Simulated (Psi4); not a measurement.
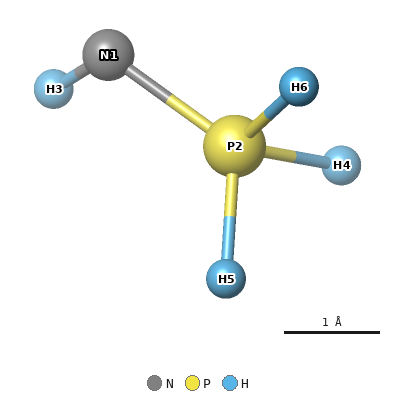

**Figure 1.** The structure (ball-and-stick view, seen at a tilt; atoms are numbered from 1 in the order of the input). Bond lengths as drawn: H–N 1.04 Å, H–P 1.43 to 1.48 Å and N–P 1.67 Å.

Run report: PNH₄, single-point calculation

The run: single-point calculation of PNH₄, SMILES N=[PH3]. Method and program: MP2-F12/cc-pVDZ-F12, RHF (Psi4 1.11).

The geometry was optimised with SVWN-RPA/6-31G.

## The input (input.in)
```
memory 1.6 GB

molecule {
  0 1
  N
  P 1 1.671624
  H 1 1.040002 2 112.9738
  H 2 1.481012 1 123.87295 3 64.63688
  H 2 1.481021 4 97.27368 1 139.6688
  H 2 1.43307 4 100.87859 5 102.60214
  units angstrom
}

set basis cc-pVDZ-F12
set freeze_core true

energy('mp2-f12')
print_variables()
```

Hardware: 1 thread of Intel Xeon @ 2.90GHz (Ice Lake), 192 GiB of memory available, shared host.

Run as:
```bash
psi4 -i input.in -o input.out -n 1
```

## The program's output
```
Psi4 1.11 release

    SCF Algorithm Type (re)set to DF.

   => Loading Basis Set <=

    Name: CC-PVDZ-F12
    Role: ORBITAL
    Keyword: BASIS

         ---------------------------------------------------------
                                   SCF
                              RHF Reference
                        1 Threads,   1525 MiB Core
         ---------------------------------------------------------

  ==> Geometry <==

    Molecular point group: c1
    Full point group: C1

    Geometry (in Angstrom), charge = 0, multiplicity = 1:

       Center              X                  Y                   Z               Mass
    ------------   -----------------  -----------------  -----------------  -----------------
         N            0.000000789505    -0.012980037992    -1.193295770337    14.003074004430
         P            0.000000789505    -0.012980037992     0.478328229663    30.973761998420
         H            0.000000789505     0.944532569823    -1.599219120095     1.007825032230
         H           -1.111122912187     0.513744092425     1.303774989980     1.007825032230
         H            1.111989259891     0.512120142142     1.303661280614     1.007825032230
         H           -0.000902370922    -1.391128557014     0.871260117806     1.007825032230

  Running in c1 symmetry.

  Rotational constants: A =      2.89843  B =      0.46379  C =      0.45338 [cm^-1]
  Rotational constants: A =  86892.67007  B =  13904.22258  C =  13591.89270 [MHz]
  Nuclear repulsion =   61.885007183388090

  Charge       = 0
  Multiplicity = 1
  Electrons    = 26
  Nalpha       = 13
  Nbeta        = 13

  ==> Algorithm <==

  SCF Algorithm Type is DF.
  DIIS enabled.
  MOM disabled.
  Fractional occupation disabled.
  Guess Type is SAD.
  Energy threshold   = 1.00e-08
  Density threshold  = 1.00e-08
  Integral threshold = 1.00e-12

  ==> Primary Basis <==

  Basis Set: CC-PVDZ-F12
    Blend: CC-PVDZ-F12
    Number of shells: 47
    Number of basis functions: 105
    Number of Cartesian functions: 110
    Spherical Harmonics?: true
    Max angular momentum: 2

   => Loading Basis Set <=

    Name: (CC-PVDZ-F12 AUX)
    Role: RIFIT
    Keyword: DF_BASIS_F12

  ==> Integral Setup <==

  DFHelper Memory: AOs need 0.049 GiB; user supplied 1.118 GiB.
  SCF_SUBTYPE=INCORE selected. In-core MEM_DF algorithm will be used.
  Using in-core AOs.

  ==> MemDFJK: Density-Fitted J/K Matrices <==

    J tasked:                   Yes
    K tasked:                   Yes
    wK tasked:                   No
    Memory [MiB]:              1144
    Algorithm:                 Core
    Schwarz Cutoff:           1E-12
    Mask sparsity (%):       0.0000
    Fitting Condition:        1E-10

   => Auxiliary Basis Set <=

  Basis Set: (CC-PVDZ-F12 AUX)
    Blend: DEF2-QZVPP-RI
    Number of shells: 138
    Number of basis functions: 532
    Number of Cartesian functions: 697
    Spherical Harmonics?: true
    Max angular momentum: 5

  Minimum eigenvalue in the overlap matrix is 1.4904710118E-03.
  Reciprocal condition number of the overlap matrix is 2.1266596627E-04.
    Using symmetric orthogonalization.

  ==> Pre-Iterations <==

  SCF Guess: Superposition of Atomic Densities via on-the-fly atomic UHF (no occupation information).

   -------------------------
    Irrep   Nso     Nmo
   -------------------------
     A        105     105
   -------------------------
    Total     105     105
   -------------------------

  ==> Iterations <==

                           Total Energy        Delta E     RMS |[F,P]|

   @DF-RHF iter SAD:  -396.90658610942984   -3.96907e+02   0.00000e+00
   @DF-RHF iter   1:  -397.31149651147683   -4.04910e-01   5.45741e-03 ADIIS/DIIS
   @DF-RHF iter   2:  -397.37952348286035   -6.80270e-02   4.54229e-03 ADIIS/DIIS
   @DF-RHF iter   3:  -397.48719080609874   -1.07667e-01   4.65215e-04 ADIIS/DIIS
   @DF-RHF iter   4:  -397.48941608236635   -2.22528e-03   1.06344e-04 ADIIS/DIIS
   @DF-RHF iter   5:  -397.48956664760419   -1.50565e-04   2.44344e-05 DIIS
   @DF-RHF iter   6:  -397.48957484423579   -8.19663e-06   6.17223e-06 DIIS
   @DF-RHF iter   7:  -397.48957547156363   -6.27328e-07   1.86686e-06 DIIS
   @DF-RHF iter   8:  -397.48957554922765   -7.76640e-08   5.91005e-07 DIIS
   @DF-RHF iter   9:  -397.48957555738991   -8.16226e-09   1.74236e-07 DIIS
   @DF-RHF iter  10:  -397.48957555833601   -9.46102e-10   6.22654e-08 DIIS
   @DF-RHF iter  11:  -397.48957555845311   -1.17097e-10   1.56101e-08 DIIS
   @DF-RHF iter  12:  -397.48957555845959   -6.48015e-12   3.73844e-09 DIIS
  Energy and wave function converged.

  ==> Post-Iterations <==

    Orbital Energies [Eh]
    ---------------------

    Doubly Occupied:

       1A    -80.038352     2A    -15.519980     3A     -7.568222
       4A     -5.464762     5A     -5.464287     6A     -5.462723
       7A     -1.086593     8A     -0.844231     9A     -0.606198
      10A     -0.564652    11A     -0.545397    12A     -0.410219
      13A     -0.355373

    Virtual:

      14A      0.048005    15A      0.060542    16A      0.073164
      17A      0.073649    18A      0.140968    19A      0.151992
      20A      0.170248    21A      0.175522    22A      0.191436
      23A      0.203989    24A      0.231787    25A      0.276507
      26A      0.310783    27A      0.365560    28A      0.367373
      29A      0.403691    30A      0.429026    31A      0.478594
      32A      0.495240    33A      0.523612    34A      0.548765
      35A      0.629445    36A      0.664856    37A      0.668714
      38A      0.703350    39A      0.718132    40A      0.752496
      41A      0.787109    42A      0.794279    43A      0.837779
      44A      0.864176    45A      0.866721    46A      0.887894
      47A      0.952206    48A      0.953165    49A      0.978118
      50A      1.028932    51A      1.149903    52A      1.182358
      53A      1.208288    54A      1.268275    55A      1.352665
      56A      1.452666    57A      1.514157    58A      1.552469
      59A      1.584939    60A      1.598358    61A      1.651836
      62A      1.655063    63A      1.712259    64A      1.750837
      65A      1.767104    66A      1.833711    67A      1.923949
      68A      2.088268    69A      2.918195    70A      2.938747
      71A      2.999054    72A      3.016747    73A      3.036556
      74A      3.052595    75A      3.073998    76A      3.086503
      77A      3.144741    78A      3.154291    79A      3.173831
      80A      3.205968    81A      3.269064    82A      3.305293
      83A      3.335270    84A      3.343600    85A      3.479018
      86A      3.581262    87A      3.913661    88A      4.131097
      89A      4.382220    90A      4.424459    91A      4.478947
      92A      4.602781    93A      4.973348    94A      6.914411
      95A      6.964264    96A      7.062183    97A      7.064084
      98A      7.156905    99A      7.912115   100A     13.187946
     101A     13.362122   102A     13.611724   103A     18.919442
     104A     18.921117   105A     18.953237

    Final Occupation by Irrep:
              A
    DOCC [    13 ]
    NA   [    13 ]
    NB   [    13 ]

  @DF-RHF Final Energy:  -397.48957555845959

   => Energetics <=

    Nuclear Repulsion Energy =             61.8850071833880904
    One-Electron Energy =                -670.8871868586837763
    Two-Electron Energy =                 211.5126041168360587
    Total Energy =                       -397.4895755584595918

Computation Completed

Properties will be evaluated at   0.000000,   0.000000,   0.000000 [a0]

Properties computed using the SCF density matrix

 Multipole Moments:

 ------------------------------------------------------------------------------------
     Multipole            Electronic (a.u.)      Nuclear  (a.u.)        Total (a.u.)
 ------------------------------------------------------------------------------------

 L = 1.  Multiply by 2.5417464519 to convert [e a0] to [Debye]
 Dipole X            :         -0.0000370           -0.0000338           -0.0000707
 Dipole Y            :         -0.0963790            0.5550266            0.4586476
 Dipole Z            :          0.0968279            1.3253222            1.4221502
 Magnitude           :                                                    1.4942787

 ------------------------------------------------------------------------------------

	total time  =          3 seconds =       0.05 minutes

  //>>>>>>>>>>>>>>>>>>>>>>>>>>>>>>>>>>>//
  //               DFMP2               //
  //<<<<<<<<<<<<<<<<<<<<<<<<<<<<<<<<<<<//

   => Loading Basis Set <=

    Name: (CC-PVDZ-F12 AUX)
    Role: RIFIT
    Keyword: DF_BASIS_F12

	 --------------------------------------------------------
	                          DF-MP2
	      2nd-Order Density-Fitted Moller-Plesset Theory
	              RMP2 Wavefunction,   1 Threads

	 --------------------------------------------------------

   => Auxiliary Basis Set <=

  Basis Set: (CC-PVDZ-F12 AUX)
    Blend: DEF2-QZVPP-RI
    Number of shells: 138
    Number of basis functions: 532
    Number of Cartesian functions: 697
    Spherical Harmonics?: true
    Max angular momentum: 5

	 --------------------------------------------------------
	                 NBF =   105, NAUX =   532
	 --------------------------------------------------------
	   CLASS    FOCC     OCC    AOCC    AVIR     VIR    FVIR
	   PAIRS       6      13       7      92      92       0
	 --------------------------------------------------------

	-----------------------------------------------------------
	 ==================> DF-MP2 Energies <====================
	-----------------------------------------------------------
	 Reference Energy          =    -397.4895755584595918 [Eh]
	 Singles Energy            =      -0.0000000000000000 [Eh]
	 Same-Spin Energy          =      -0.0805813901978037 [Eh]
	 Opposite-Spin Energy      =      -0.2763587897393806 [Eh]
	 Correlation Energy        =      -0.3569401799371843 [Eh]
	 Total Energy              =    -397.8465157383967608 [Eh]
	-----------------------------------------------------------
	 ================> DF-SCS-MP2 Energies <==================
	-----------------------------------------------------------
	 SCS Same-Spin Scale       =       0.3333333333333333 [-]
	 SCS Opposite-Spin Scale   =       1.2000000000000000 [-]
	 SCS Same-Spin Energy      =      -0.0268604633992679 [Eh]
	 SCS Opposite-Spin Energy  =      -0.3316305476872567 [Eh]
	 SCS Correlation Energy    =      -0.3584910110865246 [Eh]
	 SCS Total Energy          =    -397.8480665695461198 [Eh]
	-----------------------------------------------------------

	total time  =          0 seconds =       0.00 minutes

  //>>>>>>>>>>>>>>>>>>>>>>>>>>>>>>>>>>>//
  //              MP2-F12              //
  //<<<<<<<<<<<<<<<<<<<<<<<<<<<<<<<<<<<//

 -----------------------------------------------------------
                      DF-MP2-F12/3C(FIX)
             Density-Fitted Explicitly Correlated
               2nd Order Moeller-Plesset Theory
                RMP2 Wavefunction,  1 Threads

 -----------------------------------------------------------

 Using DF INCORE algorithm

 ===> Forming the OBS and CABS <===

  Orbital Basis Set (OBS)
  Basis Set: CC-PVDZ-F12
    Blend: CC-PVDZ-F12
    Number of shells: 47
    Number of basis functions: 105
    Number of Cartesian functions: 110
    Spherical Harmonics?: true
    Max angular momentum: 2

  Complementary Auxiliary Basis Set (CABS)
    Orthogonalizing basis for space RIBS.
    0 linear dependencies will be 'removed'.
    Projecting out 'ALL' from 'RIBS' to obtain space 'CABS'
    0 linear dependencies will be 'removed'.
        Orbital space before projecting out:    (n = 1): 325
        Orbital space after projecting out:     (n = 1): 220

  Basis Set: CABS
    Blend: CC-PVDZ-F12 + CC-PVDZ-F12-OPTRI
    Number of shells: 111
    Number of basis functions: 325
    Number of Cartesian functions: 376
    Spherical Harmonics?: true
    Max angular momentum: 4

  Auxiliary Basis Set
  Basis Set: (CC-PVDZ-F12 AUX)
    Blend: DEF2-QZVPP-RI
    Number of shells: 138
    Number of basis functions: 532
    Number of Cartesian functions: 697
    Spherical Harmonics?: true
    Max angular momentum: 5

  Frozen Core Orbitals:   6

  ----------------------------------------
      NOCC   NOBS   NCABS    NRI   NAUX
  ----------------------------------------
        13    105     220    325    532
  ----------------------------------------

 ===> Forming the Integrals <===
 No screening will be used to compute integrals
   Fock Matrix
   One-Electron Integrals
     Forming J
     Forming K

 ===> Forming the F12 Intermediate Tensors <===
   [J_AB]^(-1)
   V Intermediate
   X Intermediate
   C Intermediate
   B Intermediate

 ===> Computing F12/3C(FIX) Energy Correction <===

  i   j  |     E_F12(Singlet)     E_F12(Triplet)            E_F12
 ----------------------------------------------------------------------
  7   7  |    -0.002507395971     0.000000000000      -0.002507395971
  7   8  |    -0.001218475078    -0.000170006095      -0.001388481173
  7   9  |    -0.003202547312    -0.000429176965      -0.003631724277
  7  10  |    -0.000959722106    -0.000267688273      -0.001227410379
  7  11  |    -0.003214427896    -0.000426235622      -0.003640663518
  7  12  |    -0.003936957628    -0.000800460176      -0.004737417804
  7  13  |    -0.004501373793    -0.001137001786      -0.005638375578
  8   8  |    -0.001974522323     0.000000000000      -0.001974522323
  8   9  |    -0.002853105387    -0.000318332924      -0.003171438311
  8  10  |    -0.003745382151    -0.000445253602      -0.004190635753
  8  11  |    -0.003132596417    -0.000403382814      -0.003535979231
  8  12  |    -0.001377524426    -0.000408584568      -0.001786108995
  8  13  |    -0.001389541431    -0.000500916896      -0.001890458327
  9   9  |    -0.001977912792     0.000000000000      -0.001977912792
  9  10  |    -0.002136230328    -0.000506418166      -0.002642648494
  9  11  |    -0.002811540462    -0.000489640335      -0.003301180797
  9  12  |    -0.001808911899    -0.000754768740      -0.002563680638
  9  13  |    -0.001774650095    -0.000982127800      -0.002756777895
 10  10  |    -0.003126620667     0.000000000000      -0.003126620667
 10  11  |    -0.001051088179    -0.000590475712      -0.001641563891
 10  12  |    -0.000831890966    -0.000428215852      -0.001260106818
 10  13  |    -0.001531688208    -0.000278689219      -0.001810377427
 11  11  |    -0.002756156521     0.000000000000      -0.002756156521
 11  12  |    -0.001767643327    -0.000710602814      -0.002478246141
 11  13  |    -0.001406962643    -0.000960786006      -0.002367748649
 12  12  |    -0.003578647603     0.000000000000      -0.003578647603
 12  13  |    -0.002940329713    -0.001467289190      -0.004407618903
 13  13  |    -0.003701851202     0.000000000000      -0.003701851202

 ===> DF-MP2-F12/3C(FIX) Energies <===

     RHF Reference Energy:              -397.489575558460
     CABS Singles Correction:            -0.007854066174
     CABS-corrected Reference Energy:   -397.497429624634
     MP2 Correlation Energy:             -0.356940179937
     F12/3C(FIX) Correction Energy:      -0.079691750080
     MP2-F12/3C(FIX) Correlation Energy: -0.436631930017
  Total DF-MP2-F12/3C(FIX) Energy:      -397.934061554650

	total time  =         33 seconds =       0.55 minutes

  Variable Map:
  ----------------------------------------------------------------------------
  "CURRENT CORRELATION ENERGY"               =>      -0.436631930017
  "CURRENT ENERGY"                           =>    -397.934061554650
  "CURRENT REFERENCE ENERGY"                 =>    -397.497429624634
  "CUSTOM SCS-MP2 CORRELATION ENERGY"        =>      -0.358491011087
  "CUSTOM SCS-MP2 TOTAL ENERGY"              =>    -397.848066569546
  "DD SOLVATION ENERGY"                      =>       0.000000000000
  "F12 CABS CORRECTION ENERGY"               =>      -0.007854066174
  "HF KINETIC ENERGY"                        =>     396.922724457622
  "HF POTENTIAL ENERGY"                      =>    -794.412300016081
  "HF TOTAL ENERGY"                          =>    -397.489575558460
  "HF VIRIAL RATIO"                          =>       2.001428114507
  "HF-CABS TOTAL ENERGY"                     =>    -397.497429624634
  "MP2 CORRELATION ENERGY"                   =>      -0.356940179937
  "MP2 DOUBLES ENERGY"                       =>      -0.356940179937
  "MP2 OPPOSITE-SPIN CORRELATION ENERGY"     =>      -0.276358789739
  "MP2 SAME-SPIN CORRELATION ENERGY"         =>      -0.080581390198
  "MP2 SINGLES ENERGY"                       =>      -0.000000000000
  "MP2 TOTAL ENERGY"                         =>    -397.846515738397
  "MP2-F12 CORRECTION ENERGY"                =>      -0.079691750080
  "MP2-F12 CORRELATION ENERGY"               =>      -0.436631930017
  "MP2-F12 DOUBLES ENERGY"                   =>      -0.436631930017
  "MP2-F12 OPPOSITE-SPIN CORRELATION ENERGY" =>      -0.343574486262
  "MP2-F12 SAME-SPIN CORRELATION ENERGY"     =>      -0.093057443755
  "MP2-F12 SINGLES ENERGY"                   =>       0.000000000000
  "MP2-F12 TOTAL ENERGY"                     =>    -397.934061554650
  "NUCLEAR REPULSION ENERGY"                 =>      61.885007183388
  "ONE-ELECTRON ENERGY"                      =>    -670.887186858684
  "PCM POLARIZATION ENERGY"                  =>       0.000000000000
  "PE ENERGY"                                =>       0.000000000000
  "SCF ITERATION ENERGY"                     =>    -397.489575558460
  "SCF ITERATIONS"                           =>      12.000000000000
  "SCF TOTAL ENERGY"                         =>    -397.489575558460
  "SCS-MP2 CORRELATION ENERGY"               =>      -0.358491011087
  "SCS-MP2 TOTAL ENERGY"                     =>    -397.848066569546
  "TWO-ELECTRON ENERGY"                      =>     211.512604116836

  Array Variable Map:
  ----------------------------------------------------------------------------
  "CURRENT DIPOLE"                           =>      -0.000070734919 ... 1.422150162280 1 by 3
  "SCF DIPOLE"                               =>      -0.000070734919 ... 1.422150162280 1 by 3
  "SCF TOTAL ENERGIES"                       =>    -396.906586109430 ... -397.489575558460 1 by 13

    Psi4 run time: 0:00:36.31
```

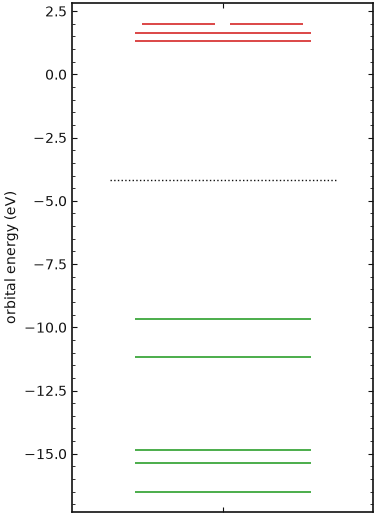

**Figure 2.** Orbital energies near the frontier (SCF reference); the dotted line parts filled from empty levels, and levels within 0.02 eV of each other stand side by side. Highest filled −9.67 eV, lowest empty 1.31 eV, 10.98 eV apart.

## Key numbers

| quantity | value |
| --- | --- |
| outcome | converged |
| total energy | −397.934062 hartree |
| SCF energy | −397.489576 hartree |
| MP2 energy | −397.846516 hartree |
| correlation energy | −0.436632 hartree |
| basis functions | 105 |
| HOMO of the SCF reference | −9.67 eV |
| LUMO of the SCF reference | 1.31 eV |
| wall time | 38 s |
| peak memory | 2 GiB |
